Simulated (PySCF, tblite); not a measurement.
# ethenone (C₂H₂O): dynamics, then NMR shifts and electronic excitations on frames

Aim: move ethenone (C₂H₂O) (`C=C=O`) away from its starting geometry and see how NMR shifts and electronic excitations follow the geometry.

Programs: tblite 0.8.0 and PySCF 2.14.0, with density-fitted response routines of our own. Each step states its level of theory. These are calculated values for one molecule in the gas phase, unless marked as measured. Atoms are numbered from 0 throughout.

## Step 1: The starting structure

5 atoms, charge 0, multiplicity 1; geometry from: GFN2-xTB.

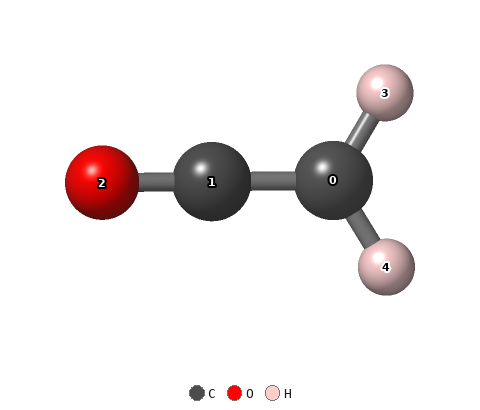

As it starts; carbon dark grey, oxygen red, hydrogen pink, atoms numbered.

## Step 2: Thermal motion with GFN2-xTB

Job settings and geometry (Å):

```
{"job": {"kind": "md", "xc": "GFN2-xTB", "basis": "xTB", "temperature": 600, "steps": 2000, "every": 50, "frames": 5}, "charge": 0, "multiplicity": 1}
C     -0.501155     0.015261     0.150200
C      0.730522    -0.020472    -0.226790
O      1.841199    -0.052777    -0.566428
H     -1.111105    -0.865879     0.135476
H     -0.950838     0.926720     0.490358
```

Method: GFN2-xTB Langevin dynamics, gas phase.

On the command line:

```sh
$ OMP_NUM_THREADS=1 python probes_run.py task.json out
```

This one command runs all jobs of the session in turn.

Log:

```text
t/fs     T/K      E/eV
    0.0   232.8   -253.56078
   25.0   470.5   -253.46714
   50.0   450.4   -253.39688
   75.0   592.1   -253.31838
  100.0  1060.4   -253.47067
  125.0   517.3   -253.26233
  150.0   450.3   -253.37850
  175.0   403.6   -253.40453
  200.0   372.0   -253.37268
  225.0   170.4   -253.27901
  250.0   365.6   -253.39921
  275.0   377.5   -253.27043
  300.0   434.6   -253.34785
  325.0   368.9   -253.34665
  350.0   271.7   -253.42405
  375.0   330.6   -253.25270
  400.0   538.8   -253.48992
  425.0   245.4   -253.38898
  450.0   339.9   -253.46701
  475.0   500.4   -253.48537
  500.0   285.1   -253.38635
  525.0   703.0   -253.49414
  550.0   452.4   -253.41064
  575.0   568.4   -253.39762
  600.0   769.1   -253.34432
  625.0  1050.5   -253.38600
  650.0  1004.8   -253.46745
  675.0   556.7   -253.34613
  700.0   629.5   -253.37445
  725.0   590.0   -253.42247
  750.0   521.8   -253.35554
  775.0   416.6   -253.34886
  800.0   298.8   -253.37614
  825.0   891.7   -253.47018
  850.0   472.6   -253.04338
  875.0   670.2   -253.43729
  900.0   610.6   -253.45219
  925.0   410.7   -253.23626
  950.0   573.2   -253.44314
  975.0   762.6   -253.39932
 1000.0   938.2   -253.36890
```

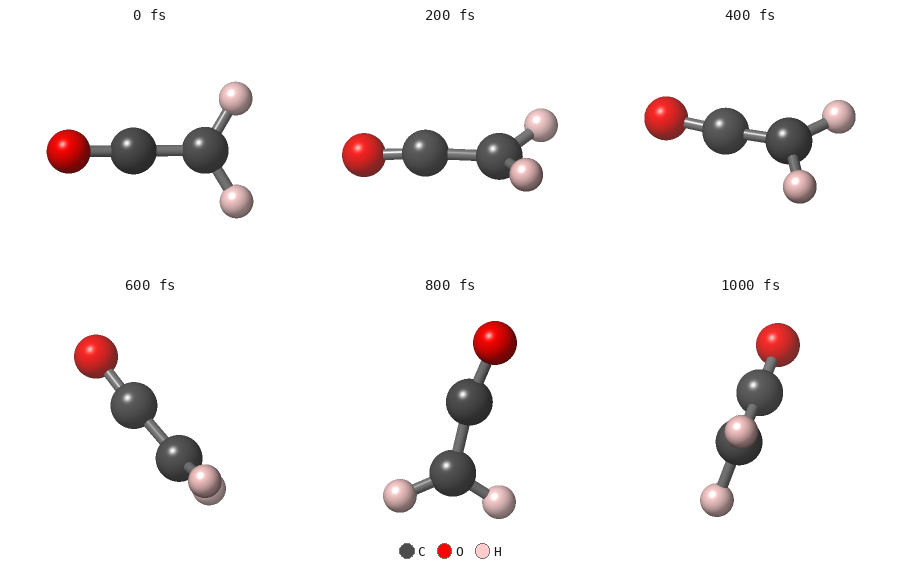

Frames of the run.

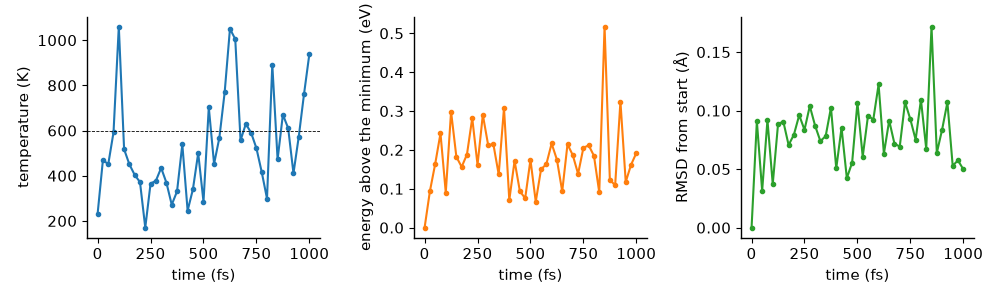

Temperature, potential energy and distance from the start.

Positions (Å) and forces (eV/Å) at 1000 fs:

```xyz
5

C     0.327   -0.890   -1.203    0.934    1.176    0.742
C    -0.438   -1.548   -2.013   -0.219   -0.669   -0.127
O    -1.108   -2.211   -2.717    0.688    0.866    0.705
H     0.710   -1.312   -0.213   -0.738    0.636   -1.738
H     0.666    0.186   -1.441   -0.666   -2.010    0.419
```

## Step 3: Nuclear shieldings: 250 fs, PBE0/pcSseg-1

Job settings and geometry (Å):

```
{"job": {"kind": "nmr", "xc": "PBE0", "basis": "pcSseg-1", "pop": false}, "charge": 0, "multiplicity": 1}
C     -0.874900     0.180900     0.178900
C      0.214400    -0.025400    -0.487100
O      1.269500    -0.029500    -1.008100
H     -1.882100     0.142300    -0.224000
H     -0.984900     0.525900     1.211500
```

Method: GIAO PBE0/pcSseg-1 NMR shielding, non-relativistic, gas phase.

Log:

```text
coarse grid: 4504 points
cycle   1  E = -152.2956462364  dE =  4.543e-01  |g| = 6.310e-01  |ddm| = 2.049e+00
cycle   2  E = -152.0530071699  dE =  2.426e-01  |g| = 1.315e+00  |ddm| = 1.143e+00
cycle   3  E = -152.3650730566  dE = -3.121e-01  |g| = 1.941e-01  |ddm| = 8.391e-01
cycle   4  E = -152.3737651141  dE = -8.692e-03  |g| = 4.987e-02  |ddm| = 1.538e-01
cycle   5  E = -152.3743297628  dE = -5.646e-04  |g| = 1.392e-02  |ddm| = 4.710e-02
cycle   6  E = -152.3743803789  dE = -5.062e-05  |g| = 2.079e-03  |ddm| = 1.233e-02
cycle   7  E = -152.3743813677  dE = -9.889e-07  |g| = 2.564e-04  |ddm| = 1.722e-03
final grid: 44368 points
cycle   8  E = -152.4034341941  dE =  7.899e-06  |g| = 1.090e-02  |ddm| = 1.099e-02
cycle   9  E = -152.4033443628  dE =  8.983e-05  |g| = 2.426e-02  |ddm| = 1.899e-02
cycle  10  E = -152.4034560616  dE = -1.117e-04  |g| = 8.282e-04  |ddm| = 1.397e-02
cycle  11  E = -152.4034562398  dE = -1.782e-07  |g| = 1.800e-04  |ddm| = 7.991e-04
cycle  12  E = -152.4034562450  dE = -5.181e-09  |g| = 7.694e-05  |ddm| = 1.357e-04
cycle  13  E = -152.4034562465  dE = -1.531e-09  |g| = 1.059e-05  |ddm| = 6.078e-05
cycle  14  E = -152.4034562466  dE = -3.024e-11  |g| = 6.212e-07  |ddm| = 9.067e-06
converged SCF energy = -152.4034562466

GIAO shielding tensors (ppm)
atom      isotropic    diamagn.    paramagn.     s11        s22        s33       span
  0 C      181.712     258.208     -76.495    149.262    184.664    211.211     61.949
  1 C      -16.320     259.225    -275.544   -103.854    -59.849    114.744    218.598
  2 O      -59.142     400.762    -459.904   -254.068    -66.184    142.825    396.893
  3 H       29.450      28.734       0.716     25.286     27.526     35.537     10.252
  4 H       28.743      29.202      -0.459     24.542     27.853     33.835      9.293
```

Wall time 5.4 s (1 thread of Intel Xeon at 2.50GHz, shared host); peak memory 0.29 GiB.

The references, computed at this level on geometries of the same kind, shield at (ppm): ¹H TMS 31.72, ¹³C TMS 186.9, ¹⁷O H2O 336.1. Their shielding less the atom's gives the shift. The references are single molecules in the gas phase, so shifts against H2O, NH3, PH3, H3PO4 or CFCl3 are not on the usual liquid scales and can be off by tens of ppm. Each atom is listed at this fixed geometry, with no averaging over motion; a spectrum would average atoms that exchange fast.

```
atoms                                environment  σ (ppm)  δ (ppm)
   C1                 central carbon of a ketene    -16.3    203.2
   C0                terminal carbon of a ketene    181.7      5.2
   H4  hydrogen on a terminal carbon of a ketene    28.74     2.97
   H3  hydrogen on a terminal carbon of a ketene    29.45     2.27
   O2                            carbonyl oxygen    -59.1    395.2
```

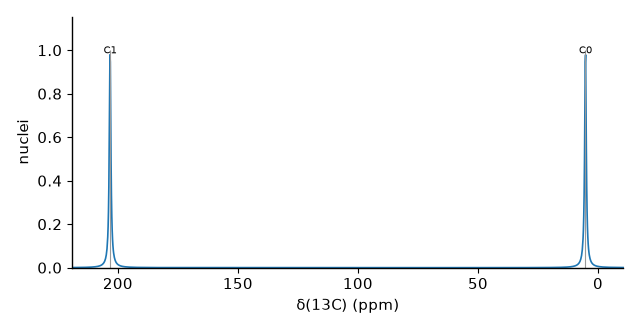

¹³C lines at the computed shifts, without couplings. Lines are broadened to a width of 0.79 ppm (Lorentzian).

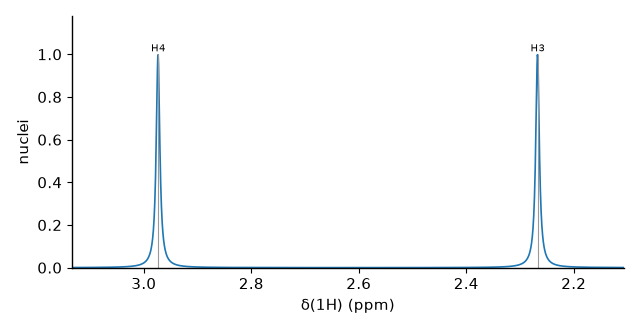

¹H lines at the computed shifts, without couplings. Lines are broadened to a width of 0.01 ppm (Lorentzian).

## Step 4: Ultraviolet spectrum: 250 fs, PBE0/def2-SVPD

Job settings and geometry (Å):

```
{"job": {"kind": "uv", "xc": "PBE0", "basis": "def2-SVPD", "nstates": 5, "ntriplets": 0}, "charge": 0, "multiplicity": 1}
C     -0.874900     0.180900     0.178900
C      0.214400    -0.025400    -0.487100
O      1.269500    -0.029500    -1.008100
H     -1.882100     0.142300    -0.224000
H     -0.984900     0.525900     1.211500
```

Level: TDDFT PBE0/def2-SVPD, vertical, gas phase, core orbitals frozen in the response.

Log:

```text
coarse grid: 4504 points
cycle   1  E = -152.2083527823  dE =  4.339e-01  |g| = 6.050e-01  |ddm| = 2.697e+00
cycle   2  E = -151.9763042830  dE =  2.320e-01  |g| = 1.269e+00  |ddm| = 1.269e+00
cycle   3  E = -152.2751847475  dE = -2.989e-01  |g| = 1.827e-01  |ddm| = 9.045e-01
cycle   4  E = -152.2830966268  dE = -7.912e-03  |g| = 4.634e-02  |ddm| = 2.081e-01
cycle   5  E = -152.2836107390  dE = -5.141e-04  |g| = 1.295e-02  |ddm| = 6.777e-02
cycle   6  E = -152.2836578405  dE = -4.710e-05  |g| = 1.745e-03  |ddm| = 2.070e-02
cycle   7  E = -152.2836585712  dE = -7.307e-07  |g| = 2.660e-04  |ddm| = 2.127e-03
final grid: 44368 points
cycle   8  E = -152.3123332960  dE =  6.659e-06  |g| = 1.018e-02  |ddm| = 3.242e-02
cycle   9  E = -152.3122511740  dE =  8.212e-05  |g| = 2.268e-02  |ddm| = 2.276e-02
cycle  10  E = -152.3123534976  dE = -1.023e-04  |g| = 7.459e-04  |ddm| = 1.602e-02
cycle  11  E = -152.3123536548  dE = -1.572e-07  |g| = 1.414e-04  |ddm| = 1.152e-03
cycle  12  E = -152.3123536579  dE = -3.123e-09  |g| = 6.645e-05  |ddm| = 1.924e-04
cycle  13  E = -152.3123536591  dE = -1.194e-09  |g| = 9.876e-06  |ddm| = 8.258e-05
cycle  14  E = -152.3123536591  dE = -2.740e-11  |g| = 6.724e-07  |ddm| = 1.276e-05
converged SCF energy = -152.3123536591

Static polarisability (au): isotropic 28.183, principal 20.789 21.067 42.693

Singlet excitations
state   eV       nm        f      main configurations
  1   3.6715    337.7   0.00019   H->L 1.00
  2   6.5213    190.1   0.03404   H->L+1 0.94
  3   7.4268    166.9   0.05540   H->L+2 0.71, H-1->L 0.26
  4   7.7603    159.8   0.00460   H->L+3 0.95
  5   8.6895    142.7   0.00020   H->L+4 0.83, H-2->L 0.14
```

It took 6.5 s on 1 thread of Intel Xeon at 2.50GHz, shared host; peak memory 0.33 GiB.

The orbitals next to the gap, with their largest atomic shares:

```
orbital      eV                      atoms
 HOMO−3  -13.49  O2 34 %, C1 27 %, C0 24 %
 HOMO−2  -12.82   O2 58 %, C1 32 %, C0 8 %
 HOMO−1  -11.19  O2 35 %, C0 28 %, C1 14 %
   HOMO   -7.26  C0 44 %, O2 24 %, C1 24 %
   LUMO   -1.39  C1 39 %, O2 31 %, C0 17 %
 LUMO+1    0.63  C1 37 %, C0 31 %, O2 13 %
 LUMO+2    1.31  C0 34 %, C1 27 %, O2 16 %
```

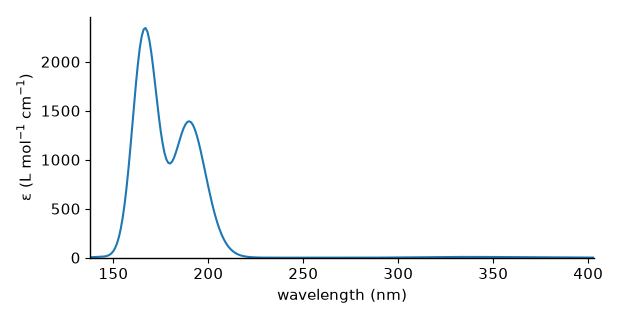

Absorption spectrum: each of the 5 states is a Gaussian band of 0.4 eV half-width at 1/e. Beyond the last state computed it falls off for lack of states.

Further results of this job:

```
           property  computed
  dipole moment (D)      1.89
polarisability (Å³)      4.18
 HOMO–LUMO gap (eV)      5.87
      −ε(HOMO) (eV)      7.26
```

## Step 5: NMR shieldings: 425 fs, PBE0/pcSseg-1

Job settings and geometry (Å):

```
{"job": {"kind": "nmr", "xc": "PBE0", "basis": "pcSseg-1", "pop": false}, "charge": 0, "multiplicity": 1}
C     -0.810700    -0.049300     0.222500
C      0.044000    -0.399300    -0.630100
O      0.854700    -0.408500    -1.471600
H     -1.776400    -0.549000     0.242300
H     -0.468300     0.324400     1.160400
```

With the program's defaults for keys left out, this is: GIAO PBE0/pcSseg-1 NMR shielding, non-relativistic, gas phase.

Log:

```text
coarse grid: 4504 points
cycle   1  E = -152.2937161538  dE =  5.415e-01  |g| = 6.284e-01  |ddm| = 2.050e+00
cycle   2  E = -152.0799551702  dE =  2.138e-01  |g| = 1.256e+00  |ddm| = 1.125e+00
cycle   3  E = -152.3622976561  dE = -2.823e-01  |g| = 1.952e-01  |ddm| = 8.182e-01
cycle   4  E = -152.3709824232  dE = -8.685e-03  |g| = 4.738e-02  |ddm| = 1.544e-01
cycle   5  E = -152.3714858938  dE = -5.035e-04  |g| = 1.365e-02  |ddm| = 4.577e-02
cycle   6  E = -152.3715332443  dE = -4.735e-05  |g| = 1.845e-03  |ddm| = 1.170e-02
cycle   7  E = -152.3715339929  dE = -7.486e-07  |g| = 2.435e-04  |ddm| = 1.444e-03
final grid: 44368 points
cycle   8  E = -152.4009462742  dE =  5.278e-06  |g| = 1.077e-02  |ddm| = 1.202e-02
cycle   9  E = -152.4008633162  dE =  8.296e-05  |g| = 2.349e-02  |ddm| = 1.885e-02
cycle  10  E = -152.4009675058  dE = -1.042e-04  |g| = 8.226e-04  |ddm| = 1.373e-02
cycle  11  E = -152.4009676756  dE = -1.698e-07  |g| = 1.762e-04  |ddm| = 7.809e-04
cycle  12  E = -152.4009676807  dE = -5.057e-09  |g| = 7.413e-05  |ddm| = 1.418e-04
cycle  13  E = -152.4009676820  dE = -1.385e-09  |g| = 1.113e-05  |ddm| = 5.948e-05
cycle  14  E = -152.4009676821  dE = -3.445e-11  |g| = 7.104e-07  |ddm| = 9.982e-06
converged SCF energy = -152.4009676821

GIAO shielding tensors (ppm)
atom      isotropic    diamagn.    paramagn.     s11        s22        s33       span
  0 C      185.937     258.461     -72.524    144.967    185.789    227.055     82.088
  1 C       -8.967     260.786    -269.753   -104.560    -65.983    143.643    248.203
  2 O      -25.990     401.059    -427.048   -229.150      3.068    148.113    377.263
  3 H       29.330      28.376       0.954     25.733     27.519     34.739      9.006
  4 H       29.491      30.495      -1.005     25.823     28.848     33.802      7.979
```

Wall time 4.6 s (1 thread of Intel Xeon at 2.50GHz, shared host); peak memory 0.33 GiB.

In short: δ C1 195.9, C0 1.0, O2 362.1, H3 2.39, H4 2.23 ppm.

## Step 6: TDDFT and polarisability: 425 fs, PBE0/def2-SVPD

Job settings and geometry (Å):

```
{"job": {"kind": "uv", "xc": "PBE0", "basis": "def2-SVPD", "nstates": 5, "ntriplets": 0}, "charge": 0, "multiplicity": 1}
C     -0.810700    -0.049300     0.222500
C      0.044000    -0.399300    -0.630100
O      0.854700    -0.408500    -1.471600
H     -1.776400    -0.549000     0.242300
H     -0.468300     0.324400     1.160400
```

Level: TDDFT PBE0/def2-SVPD, vertical, gas phase, core orbitals frozen in the response.

Log:

```text
coarse grid: 4504 points
cycle   1  E = -152.2056487508  dE =  5.219e-01  |g| = 6.011e-01  |ddm| = 2.847e+00
cycle   2  E = -152.0001418595  dE =  2.055e-01  |g| = 1.212e+00  |ddm| = 1.355e+00
cycle   3  E = -152.2715696518  dE = -2.714e-01  |g| = 1.821e-01  |ddm| = 9.164e-01
cycle   4  E = -152.2793381523  dE = -7.769e-03  |g| = 4.416e-02  |ddm| = 2.452e-01
cycle   5  E = -152.2798003574  dE = -4.622e-04  |g| = 1.265e-02  |ddm| = 6.157e-02
cycle   6  E = -152.2798440181  dE = -4.366e-05  |g| = 1.583e-03  |ddm| = 1.965e-02
cycle   7  E = -152.2798445992  dE = -5.811e-07  |g| = 2.557e-04  |ddm| = 2.047e-03
final grid: 44368 points
cycle   8  E = -152.3088047427  dE =  4.360e-06  |g| = 1.001e-02  |ddm| = 3.257e-02
cycle   9  E = -152.3087297882  dE =  7.495e-05  |g| = 2.184e-02  |ddm| = 2.419e-02
cycle  10  E = -152.3088241801  dE = -9.439e-05  |g| = 7.522e-04  |ddm| = 1.655e-02
cycle  11  E = -152.3088243350  dE = -1.549e-07  |g| = 1.395e-04  |ddm| = 1.069e-03
cycle  12  E = -152.3088243381  dE = -3.059e-09  |g| = 6.556e-05  |ddm| = 1.995e-04
cycle  13  E = -152.3088243392  dE = -1.136e-09  |g| = 1.040e-05  |ddm| = 1.056e-04
cycle  14  E = -152.3088243392  dE = -3.155e-11  |g| = 7.506e-07  |ddm| = 1.730e-05
converged SCF energy = -152.3088243392

Static polarisability (au): isotropic 27.153, principal 20.494 20.828 40.138

Singlet excitations
state   eV       nm        f      main configurations
  1   4.1050    302.0   0.00050   H->L 0.99
  2   6.5256    190.0   0.04858   H->L+1 0.93
  3   7.5981    163.2   0.06525   H->L+2 0.79, H-1->L 0.16
  4   8.1801    151.6   0.02246   H->L+3 0.95
  5   8.6999    142.5   0.00106   H->L+4 0.96
```

Run time: 5 s. Hardware: 1 thread of Intel Xeon at 2.50GHz, shared host; peak memory 0.34 GiB.

In short: HOMO -7.39 eV, LUMO -1.06 eV; lowest singlet 4.11 eV.

## Step 7: Nuclear shieldings: 625 fs, PBE0/pcSseg-1

Job settings and geometry (Å):

```
{"job": {"kind": "nmr", "xc": "PBE0", "basis": "pcSseg-1", "pop": false}, "charge": 0, "multiplicity": 1}
C     -0.282200    -0.318100    -1.314300
C      0.210300    -1.224700    -2.048300
O      0.574200    -2.132700    -2.736000
H     -0.844300     0.484400    -1.645300
H      0.122100    -0.079500    -0.310900
```

With the program's defaults for keys left out, this is: GIAO PBE0/pcSseg-1 NMR shielding, non-relativistic, gas phase.

Log:

```text
coarse grid: 4504 points
cycle   1  E = -152.2917972987  dE =  4.783e-01  |g| = 6.380e-01  |ddm| = 2.055e+00
cycle   2  E = -152.0326442693  dE =  2.592e-01  |g| = 1.348e+00  |ddm| = 1.221e+00
cycle   3  E = -152.3625383499  dE = -3.299e-01  |g| = 2.050e-01  |ddm| = 9.041e-01
cycle   4  E = -152.3721479161  dE = -9.610e-03  |g| = 5.208e-02  |ddm| = 1.612e-01
cycle   5  E = -152.3727583090  dE = -6.104e-04  |g| = 1.436e-02  |ddm| = 4.895e-02
cycle   6  E = -152.3728110780  dE = -5.277e-05  |g| = 2.173e-03  |ddm| = 1.235e-02
cycle   7  E = -152.3728121343  dE = -1.056e-06  |g| = 2.840e-04  |ddm| = 1.739e-03
final grid: 44368 points
cycle   8  E = -152.4017808991  dE =  4.515e-06  |g| = 1.039e-02  |ddm| = 1.131e-02
cycle   9  E = -152.4016974534  dE =  8.345e-05  |g| = 2.330e-02  |ddm| = 1.874e-02
cycle  10  E = -152.4018007152  dE = -1.033e-04  |g| = 8.831e-04  |ddm| = 1.385e-02
cycle  11  E = -152.4018009061  dE = -1.909e-07  |g| = 1.905e-04  |ddm| = 8.183e-04
cycle  12  E = -152.4018009120  dE = -5.918e-09  |g| = 7.870e-05  |ddm| = 1.409e-04
cycle  13  E = -152.4018009136  dE = -1.580e-09  |g| = 1.058e-05  |ddm| = 6.195e-05
cycle  14  E = -152.4018009137  dE = -3.172e-11  |g| = 9.576e-07  |ddm| = 9.485e-06
converged SCF energy = -152.4018009137

GIAO shielding tensors (ppm)
atom      isotropic    diamagn.    paramagn.     s11        s22        s33       span
  0 C      183.658     259.910     -76.252    146.204    185.724    219.045     72.841
  1 C      -17.016     258.098    -275.113   -113.058    -63.729    125.740    238.798
  2 O      -47.835     400.437    -448.273   -248.795    -43.400    148.689    397.483
  3 H       30.352      30.037       0.315     26.532     28.846     35.678      9.147
  4 H       28.784      30.740      -1.956     24.793     27.379     34.180      9.387
```

Run time: 4.2 s. Hardware: 1 thread of Intel Xeon at 2.50GHz, shared host; peak memory 0.34 GiB.

Key values: δ C1 203.9, C0 3.3, O2 383.9, H4 2.93, H3 1.36 ppm.

## Step 8: Ultraviolet spectrum: 625 fs, PBE0/def2-SVPD

Job settings and geometry (Å):

```
{"job": {"kind": "uv", "xc": "PBE0", "basis": "def2-SVPD", "nstates": 5, "ntriplets": 0}, "charge": 0, "multiplicity": 1}
C     -0.282200    -0.318100    -1.314300
C      0.210300    -1.224700    -2.048300
O      0.574200    -2.132700    -2.736000
H     -0.844300     0.484400    -1.645300
H      0.122100    -0.079500    -0.310900
```

Method: TDDFT PBE0/def2-SVPD, vertical, gas phase, core orbitals frozen in the response.

Log:

```text
coarse grid: 4504 points
cycle   1  E = -152.2037918291  dE =  4.583e-01  |g| = 6.120e-01  |ddm| = 2.751e+00
cycle   2  E = -151.9555652128  dE =  2.482e-01  |g| = 1.301e+00  |ddm| = 1.376e+00
cycle   3  E = -152.2719491511  dE = -3.164e-01  |g| = 1.924e-01  |ddm| = 9.712e-01
cycle   4  E = -152.2806475977  dE = -8.698e-03  |g| = 4.869e-02  |ddm| = 2.193e-01
cycle   5  E = -152.2812110264  dE = -5.634e-04  |g| = 1.331e-02  |ddm| = 6.747e-02
cycle   6  E = -152.2812596941  dE = -4.867e-05  |g| = 1.851e-03  |ddm| = 1.899e-02
cycle   7  E = -152.2812604980  dE = -8.040e-07  |g| = 2.886e-04  |ddm| = 2.260e-03
final grid: 44368 points
cycle   8  E = -152.3098041234  dE =  3.700e-06  |g| = 9.595e-03  |ddm| = 3.312e-02
cycle   9  E = -152.3097295860  dE =  7.454e-05  |g| = 2.155e-02  |ddm| = 2.200e-02
cycle  10  E = -152.3098220717  dE = -9.249e-05  |g| = 7.948e-04  |ddm| = 1.554e-02
cycle  11  E = -152.3098222408  dE = -1.692e-07  |g| = 1.462e-04  |ddm| = 1.096e-03
cycle  12  E = -152.3098222442  dE = -3.356e-09  |g| = 6.849e-05  |ddm| = 1.932e-04
cycle  13  E = -152.3098222455  dE = -1.252e-09  |g| = 9.249e-06  |ddm| = 8.398e-05
cycle  14  E = -152.3098222455  dE = -2.547e-11  |g| = 9.040e-07  |ddm| = 1.282e-05
converged SCF energy = -152.3098222455

Static polarisability (au): isotropic 27.613, principal 20.354 20.661 41.825

Singlet excitations
state   eV       nm        f      main configurations
  1   3.8987    318.0   0.00001   H->L 1.00
  2   6.6895    185.3   0.03247   H->L+1 0.98
  3   7.5831    163.5   0.04325   H->L+2 0.68, H-1->L 0.30
  4   8.0101    154.8   0.01113   H->L+3 0.96
  5   8.7062    142.4   0.00014   H-2->L 0.77, H->L+4 0.21
```

It took 6 s on 1 thread of Intel Xeon at 2.50GHz, shared host; peak memory 0.34 GiB.

Key values: HOMO -7.45 eV, LUMO -1.32 eV; lowest singlet 3.90 eV.

(Continued in part 2 of 2.)
